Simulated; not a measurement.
# 2 NaCl + 6 C2H4 in a periodic box: molecular dynamics, part 3 of 3

Aim: see how the packed molecules move, order and perhaps react. The start is relaxed first. Runs: 160 steps of 0.5 fs under a Langevin thermostat at 350 K; 220 steps of 0.75 fs at constant energy, with velocities drawn for 350 K. The molecules were packed at random to 0.699 g/cm³.

DFT PBE+D3(BJ), plane waves, PAW, scalar-relativistic, no spin polarisation.

### Step 8. Run 2

220 steps of 0.75 fs at constant energy, with velocities drawn for 350 K, starting from the last frame of an earlier run, with new velocities.

Contents of input.yaml:

```yaml
crystal:
  lattice:
    - [8.783302, 0.0, 0.0]
    - [0.0, 8.783302, 0.0]
    - [0.0, 0.0, 8.783302]
  atoms:
    - { symbol: Na, position: [0.8060358, 0.02940114, 0.67013953] }
    - { symbol: Cl, position: [0.61255759, 0.01179371, 0.88572782] }
    - { symbol: Na, position: [0.74831145, 0.9303677, 0.12973262] }
    - { symbol: Cl, position: [0.87784063, 0.95334222, 0.40496611] }
    - { symbol: C, position: [0.2940263, 0.56597775, 0.85112044] }
    - { symbol: C, position: [0.33594317, 0.48080937, 0.96455417] }
    - { symbol: H, position: [0.22579947, 0.66883508, 0.87334761] }
    - { symbol: H, position: [0.34151755, 0.55721957, 0.74220362] }
    - { symbol: H, position: [0.28851659, 0.48569335, 1.07290529] }
    - { symbol: H, position: [0.40422967, 0.37875356, 0.9451381] }
    - { symbol: C, position: [0.74413091, 0.32514748, 0.24997926] }
    - { symbol: C, position: [0.73008468, 0.36177106, 0.10005207] }
    - { symbol: H, position: [0.76729819, 0.41869461, 0.3301253] }
    - { symbol: H, position: [0.72826716, 0.20789073, 0.27966761] }
    - { symbol: H, position: [0.74707885, 0.47887255, 0.05509127] }
    - { symbol: H, position: [0.71951108, 0.2770726, 0.01265065] }
    - { symbol: C, position: [0.29931737, 0.34889243, 0.43915255] }
    - { symbol: C, position: [0.17000996, 0.35031115, 0.36092174] }
    - { symbol: H, position: [0.31156671, 0.4044082, 0.55014965] }
    - { symbol: H, position: [0.38713945, 0.26845309, 0.4013484] }
    - { symbol: H, position: [0.06683661, 0.42001403, 0.41123226] }
    - { symbol: H, position: [0.15100198, 0.27927061, 0.25618904] }
    - { symbol: C, position: [0.02988042, 0.28117882, 0.88777882] }
    - { symbol: C, position: [0.06313802, 0.22229345, 0.75140344] }
    - { symbol: H, position: [-0.03895732, 0.37891459, 0.91367834] }
    - { symbol: H, position: [0.08215661, 0.22262065, 0.97957825] }
    - { symbol: H, position: [0.00544943, 0.27327922, 0.65250881] }
    - { symbol: H, position: [0.14810583, 0.13447001, 0.73725335] }
    - { symbol: C, position: [0.4298096, 0.74144629, 0.29458313] }
    - { symbol: C, position: [0.44361464, 0.79331626, 0.15152004] }
    - { symbol: H, position: [0.4294293, 0.82191181, 0.38737815] }
    - { symbol: H, position: [0.43237391, 0.6233011, 0.31711185] }
    - { symbol: H, position: [0.43817036, 0.91512047, 0.12377688] }
    - { symbol: H, position: [0.4499341, 0.72313292, 0.05546282] }
    - { symbol: C, position: [0.80627026, 0.58230608, 0.66289079] }
    - { symbol: C, position: [0.66332121, 0.60605966, 0.62691943] }
    - { symbol: H, position: [0.87845988, 0.6699779, 0.71505467] }
    - { symbol: H, position: [0.87041382, 0.47365102, 0.65131671] }
    - { symbol: H, position: [0.60515446, 0.70882823, 0.65792089] }
    - { symbol: H, position: [0.58432396, 0.51613097, 0.57908676] }
basis:
  ecutwfc: 420.0
kpoints:
  mp_grid: { grid: [1, 1, 1] }
hamiltonian:
  xc: pbe
  dispersion: d3bj
scf:
  occupations: { method: fermi_dirac, width: 0.05 }
  lower_state_search: "off"
md:
  timestep: 0.75
  n_steps: 220
  ensemble: nve
  temperature: 350.0
  initial_velocities: maxwell_boltzmann
  seed: 846980
```

Started as:

```bash
$ dft run input.yaml --threads 1 --pin off --max-ram 3072MiB --backend cpu --events-out ev --progress --plain --runs-dir out
```

Standard output, cut to the lines that bear on the results:

```text
Warning: md: disabling space-group detection — thermal motion breaks the input geometry's symmetry, so no spatial operation reduces the k-mesh or symmetrises the density; time reversal is kept, so that k and −k are solved as one point where they differ and the mesh holds both, and exact [...]
Warning: RAYON_NUM_THREADS=1 ignored (pool sized by the plan → 1); use --threads N
[...]
Pseudopotentials: kind: paw
Pseudopotential: Na, paw, valence charge 9, recommended cutoff 420 eV (normal), Na.paw
Pseudopotential: Cl, paw, valence charge 7, recommended cutoff 420 eV (normal), Cl.paw
[...]
md step     9: t =     6.75 fs  T =   299.6 K  F+E_penalty+E_count = -8530.15857599 eV  E_kin = 1.510410 eV  conserved = -8528.64816568 eV  (5 SCF iters, 3 dispersion substeps)
[...]
md step    12: t =     9.00 fs  T =   264.6 K  F+E_penalty+E_count = -8529.97928969 eV  E_kin = 1.333854 eV  conserved = -8528.64543559 eV  (5 SCF iters, 3 dispersion substeps)
md step    13: t =     9.75 fs  T =   262.6 K  F+E_penalty+E_count = -8529.96712813 eV  E_kin = 1.323566 eV  conserved = -8528.64356241 eV  (5 SCF iters, 3 dispersion substeps)
md step    14: t =    10.50 fs  T =   274.3 K  F+E_penalty+E_count = -8530.02841489 eV  E_kin = 1.382939 eV  conserved = -8528.64547628 eV  (5 SCF iters, 3 dispersion substeps)
```

### Step 9. The log goes on: dynamics from the last frame of the run before

Output, continued, cut to the lines that bear on the results:

```text
md step    15: t =    11.25 fs  T =   294.4 K  F+E_penalty+E_count = -8530.13513138 eV  E_kin = 1.484314 eV  conserved = -8528.65081757 eV  (5 SCF iters, 3 dispersion substeps)
[...]
md step    29: t =    21.75 fs  T =   362.9 K  F+E_penalty+E_count = -8530.47898333 eV  E_kin = 1.829226 eV  conserved = -8528.64975715 eV  (5 SCF iters, 3 dispersion substeps)
[...]
  atom   4  Cl     0.18918880    -0.01979916     0.36912164
  atom   5  C      1.49331266     0.58566233    -0.13042338
  atom   6  C     -1.35472101    -0.07036319     2.04396528
  atom   7  H     -1.02026257    -0.40409019    -1.29283544
  atom   8  H     -0.44017995    -0.18409365     0.34154852
[...]
--- MD trajectory: 220 steps, t = 0.0 → 165.0 fs ---
  final state: T = 381.2 K   F+E_penalty+E_count = -8530.57253469 eV   E_kin = 1.921735 eV
  conserved energy: peak-to-peak 1.671e-2 eV (4.178e-4 eV/atom) over 165.0 fs
```

Wall time 12 min (1 thread of Arm Neoverse V1, shared host); peak memory 0.58 GiB.

### Step 10. Frames and traces

One step in 12; energies are changes from step 0; msd is the mean square displacement from the start, the centre of mass held:

| time (fs) | T (K) | potential energy change (meV/atom) | total energy change (meV/atom) | msd H (Å²) | msd C (Å²) | msd Na (Å²) | msd Cl (Å²) |
| --- | --- | --- | --- | --- | --- | --- | --- |
| 0.0 | 350 | 0.0 | 0.00 | 0.000 | 0.000 | 0.000 | 0.000 |
| 9.0 | 265 | 10.9 | 0.09 | 0.045 | 0.004 | 0.001 | 0.001 |
| 18.0 | 344 | 0.7 | -0.03 | 0.078 | 0.015 | 0.005 | 0.003 |
| 27.0 | 278 | 9.1 | 0.06 | 0.149 | 0.031 | 0.013 | 0.007 |
| 36.0 | 338 | 1.5 | 0.05 | 0.248 | 0.053 | 0.024 | 0.011 |
| 45.0 | 347 | 0.3 | -0.14 | 0.385 | 0.080 | 0.039 | 0.016 |
| 54.0 | 316 | 4.4 | 0.09 | 0.536 | 0.113 | 0.056 | 0.021 |
| 63.0 | 341 | 1.1 | 0.01 | 0.648 | 0.159 | 0.074 | 0.029 |
| 72.0 | 351 | -0.2 | -0.09 | 0.800 | 0.210 | 0.093 | 0.039 |
| 81.0 | 313 | 4.8 | 0.11 | 1.039 | 0.255 | 0.109 | 0.052 |
| 90.0 | 337 | 1.7 | 0.00 | 1.264 | 0.309 | 0.124 | 0.069 |
| 99.0 | 361 | -1.4 | -0.01 | 1.367 | 0.388 | 0.136 | 0.088 |
| 108.0 | 308 | 5.3 | 0.10 | 1.569 | 0.466 | 0.146 | 0.109 |
| 117.0 | 372 | -2.9 | -0.10 | 1.873 | 0.521 | 0.155 | 0.129 |
| 126.0 | 346 | 0.5 | 0.00 | 2.101 | 0.592 | 0.163 | 0.146 |
| 135.0 | 333 | 2.2 | 0.05 | 2.212 | 0.682 | 0.176 | 0.160 |
| 144.0 | 371 | -2.7 | -0.09 | 2.442 | 0.742 | 0.196 | 0.170 |
| 153.0 | 307 | 5.6 | 0.13 | 2.755 | 0.792 | 0.226 | 0.176 |
| 162.0 | 339 | 1.6 | 0.14 | 2.888 | 0.869 | 0.267 | 0.179 |
| 165.0 | 381 | -4.0 | -0.04 | 2.924 | 0.896 | 0.282 | 0.179 |

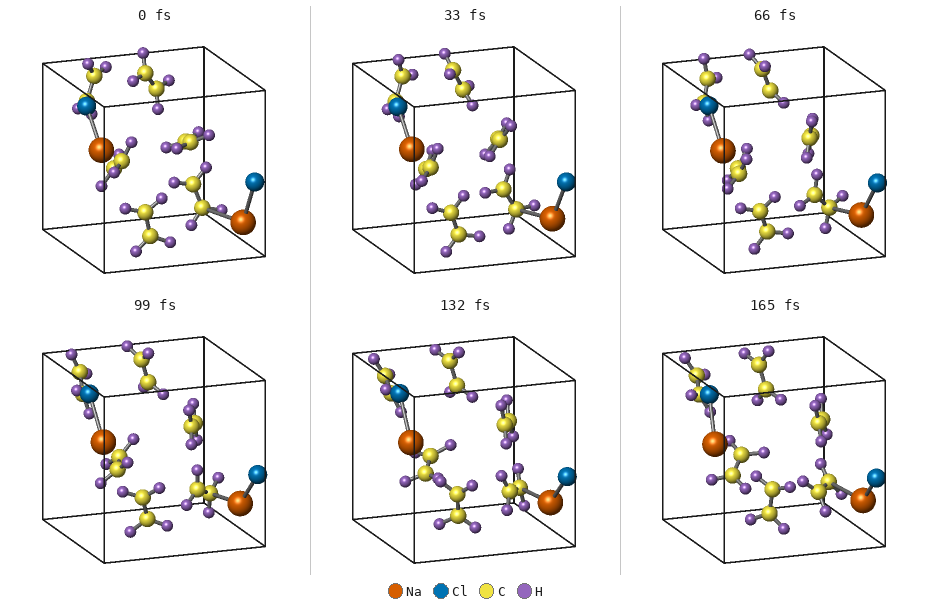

Six frames of the run, seen slightly off an axis. Each atom of the cell is drawn once. Atoms are followed across the cell's faces. Sticks are the contacts of the first frame, kept unless stretched by 40 %.

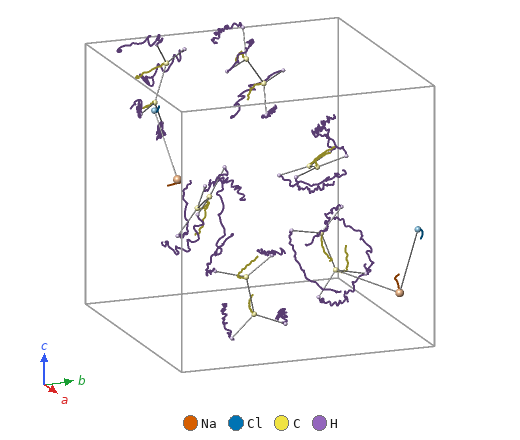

The track of every atom over the whole run, drawn from its starting place (pale balls).

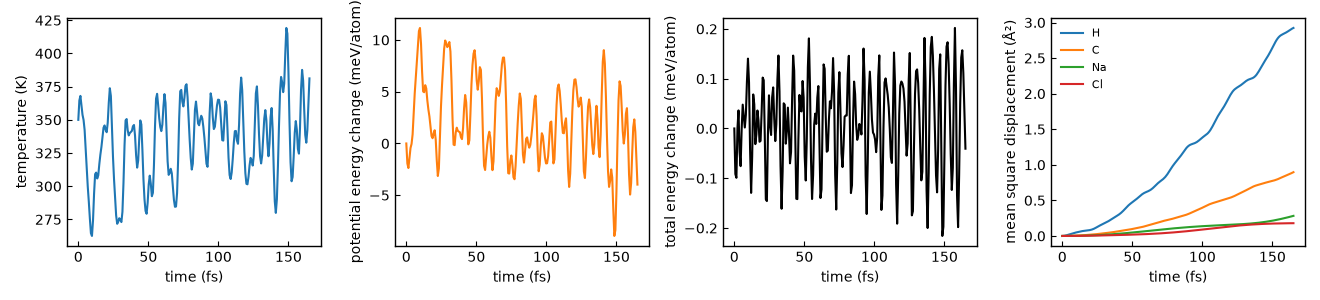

Traces against time; each panel has its own scale.

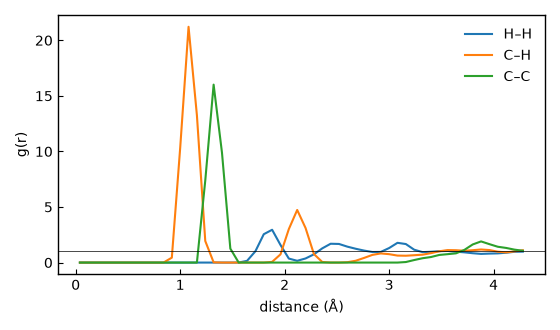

Pair distribution functions over the second half of the run, in bins of 0.08 Å, lightly smoothed, out to 4.4 Å.

First peaks of g(r) (not always the tallest), and, where a minimum follows, the mean number of second-named atoms round a first-named one up to the next minimum:

| pair | peak (Å) | height | minimum (Å) | neighbours |
| --- | --- | --- | --- | --- |
| H–H | 1.88 | 3.0 | 2.12 | 1.0 |
| C–H | 1.08 | 21.2 | 1.40 | 2.0 |
| C–C | 1.32 | 16.0 | 1.56 | 1.0 |

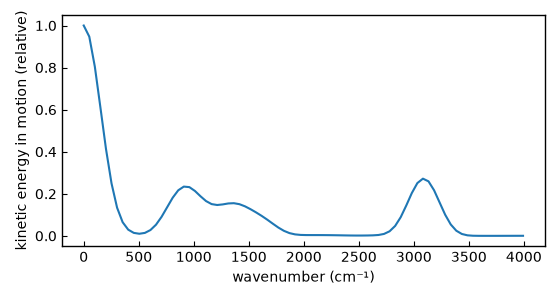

Power spectrum of the mass-weighted velocities; a run of 165 fs resolves no finer than about 400 cm⁻¹.

### Step 11. Snapshots as a file

Extended XYZ, with forces in eV/Å:

```xyz
40
Lattice="8.783 0.000 0.000 0.000 8.783 0.000 0.000 0.000 8.783" Properties=species:S:1:pos:R:3:forces:R:3 pbc="T T T" time_fs=82.5 T=337 dE=0.0678
Na    7.108    0.357    5.801   -0.099   -0.155    0.203
Cl    5.580    0.165    7.900    0.121   -0.089   -0.038
Na    6.335    8.132    1.525   -0.009    0.095   -0.250
Cl    7.917    8.456    3.511   -0.012   -0.173   -0.102
C     2.550    4.641    7.421   -0.101   -0.260   -3.651
C     2.669    4.130    8.607    0.422   -0.386    2.400
H     1.604    4.488    6.853    0.304    0.569    0.524
H     3.397    4.885    6.718   -0.540    0.078    1.032
H     1.788    3.806    9.188    0.383    0.002   -0.274
H     3.635    4.082    9.145   -0.451   -0.011   -0.233
C     6.490    2.643    2.353   -0.689    0.274   -1.173
C     6.177    3.106    1.089    1.197    1.016    3.713
H     6.877    3.254    3.175    0.180    0.262   -0.375
H     6.333    1.599    2.719   -0.025    0.648   -0.624
H     6.360    4.199    0.867   -0.251   -1.246   -0.081
H     5.679    2.434    0.454   -0.474   -0.636   -1.432
C     2.641    2.829    3.096    0.228    1.403    0.072
C     1.411    3.355    3.154    0.863   -2.025   -1.738
H     3.482    3.228    3.716   -0.700   -0.469   -0.212
H     2.930    2.278    2.228    0.244   -0.916   -0.323
H     1.216    4.082    3.838   -0.829    2.067    2.174
H     0.603    3.087    2.463    0.218   -0.089    0.099
C    -0.160    2.090    7.476    0.975   -1.168    0.533
C     0.751    1.665    6.574   -1.424    1.914   -1.567
H    -1.025    2.772    7.304    0.840   -0.493    0.051
H     0.012    1.648    8.475   -0.720    0.469   -0.051
H     0.685    2.121    5.547    0.231   -0.624    0.612
H     1.575    0.983    6.711    0.183   -0.203    0.486
C     4.025    6.577    1.950   -0.327    0.133    1.208
C     3.401    7.552    1.252    0.894    0.003    0.787
H     4.112    6.532    3.081   -0.301    0.455   -1.148
H     4.440    5.668    1.513   -0.074    0.098   -0.393
H     3.037    8.478    1.742   -0.048   -0.578   -0.141
H     3.418    7.556    0.165   -0.227   -0.125   -0.054
C     7.248    5.042    6.134    1.767   -0.747   -1.734
C     6.092    5.593    5.912   -1.667    1.502    0.086
H     7.508    4.895    7.143    0.824   -0.326    1.214
H     7.970    4.767    5.316   -0.606    0.099    0.810
H     5.559    5.966    6.801   -0.319   -0.187   -0.451
H     5.709    5.885    4.930    0.020   -0.178    0.043
40
Lattice="8.783 0.000 0.000 0.000 8.783 0.000 0.000 0.000 8.783" Properties=species:S:1:pos:R:3:forces:R:3 pbc="T T T" time_fs=165.0 T=381 dE=-0.1590
Na    7.074   -0.089    5.706    0.214    0.035    0.128
Cl    5.786    0.094    7.972   -0.200    0.021    0.021
Na    6.230    8.300    1.667   -0.184    0.169   -0.355
Cl    8.025    8.342    3.319    0.189   -0.020    0.369
C     2.685    4.367    7.010    1.493    0.586   -0.130
C     2.412    4.085    8.262   -1.355   -0.070    2.044
H     1.982    4.167    6.261   -1.020   -0.404   -1.293
H     3.641    4.811    6.667   -0.440   -0.184    0.342
H     1.434    3.668    8.649    0.897    0.261   -0.868
H     3.028    4.371    9.112    0.493   -0.030   -0.185
C     6.168    3.393    2.731   -0.564   -0.341   -3.259
C     5.907    3.327    1.391   -1.338   -1.470    1.046
H     6.981    4.037    3.001    0.208    0.277    0.931
H     5.571    2.733    3.336    0.160    0.009    0.899
H     6.388    3.927    0.649    0.567    0.457   -0.389
H     5.139    2.593    0.944    1.018    1.073    0.721
C     2.366    2.667    2.539   -0.579   -0.454    0.722
C     1.621    3.429    3.358   -0.127    1.668   -0.158
H     3.262    3.023    2.041    0.040    0.308    0.083
H     2.159    1.606    2.364   -0.209    0.140    0.095
H     1.905    4.547    3.441   -0.480   -1.635    0.089
H     0.649    3.152    3.878    1.248   -0.026   -0.707
C    -0.076    1.644    7.285    1.490   -1.405    0.465
C     1.080    1.339    6.613   -2.468    1.553   -0.490
H    -0.859    2.368    7.054    0.393    0.197   -0.587
H    -0.335    1.098    8.197    0.172    0.063    0.095
H     1.195    1.887    5.669    0.481   -0.226    0.102
H     1.844    0.614    6.855   -0.037   -0.216    0.428
C     3.831    6.794    1.634   -0.063    0.153    0.026
C     2.888    7.703    1.833   -1.727    0.679   -0.766
H     3.856    5.930    2.290    0.524   -0.229   -0.030
H     4.474    6.926    0.760    0.145   -0.451   -0.010
H     2.080    7.577    2.580    0.519    0.161   -0.087
H     2.659    8.487    1.057    0.554   -0.416    0.819
C     7.542    5.388    6.392    0.450    0.140    0.319
C     6.379    6.017    6.220   -0.610   -0.099    1.354
H     7.817    5.088    7.413   -0.008   -0.079   -0.251
H     8.333    5.218    5.644   -0.477    0.102   -0.048
H     5.723    6.199    7.123    0.590   -0.203   -1.029
H     5.993    6.415    5.289    0.041   -0.093   -0.457
```

On run 2: The temperature starts at 350 K and averages 343 K in the second half, where it ranges from 280 to 419 K. The total energy strays from its start by at most 0.22 meV/atom, 0.5 % of the mean kinetic energy, so a step of 0.75 fs is short enough over this time. Over the second half H atoms stand 1.4 Å (root mean square) from where they began, and the farthest move is 2.9 Å.

### Step 12. What came out

This closing draws on all 3 parts.

```
                                    quantity                                    value
                     relaxation of the start                 11 moves, 2.414 eV lower
                               run 1: length                      160 steps of 0.5 fs
     run 1: temperature, first and last step                            341 and 263 K
             run 1: temperature, second half            mean 266 K, from 179 to 325 K
        run 1: potential energy, second half  +25 meV/atom from this run's first step
run 1: mean square displacement, second half  H 0.463, Na 0.075, C 0.065, Cl 0.028 Å²
                               run 2: length                     220 steps of 0.75 fs
     run 2: temperature, first and last step                            350 and 381 K
             run 2: temperature, second half            mean 343 K, from 280 to 419 K
        run 2: potential energy, second half   +1 meV/atom from this run's first step
   run 2: largest change of the total energy                            0.22 meV/atom
run 2: mean square displacement, second half    H 2.0, C 0.579, Na 0.173, Cl 0.132 Å²
```

What this shows: Mean temperatures of the second halves: 266 K, 343 K. In the last run: over the second half H atoms stand 1.4 Å (root mean square) from where they began, and the farthest move is 2.9 Å. 165 fs on 40 atoms is far too short and small for converged averages. The nuclei move classically, without zero-point motion, which matters most for hydrogen.
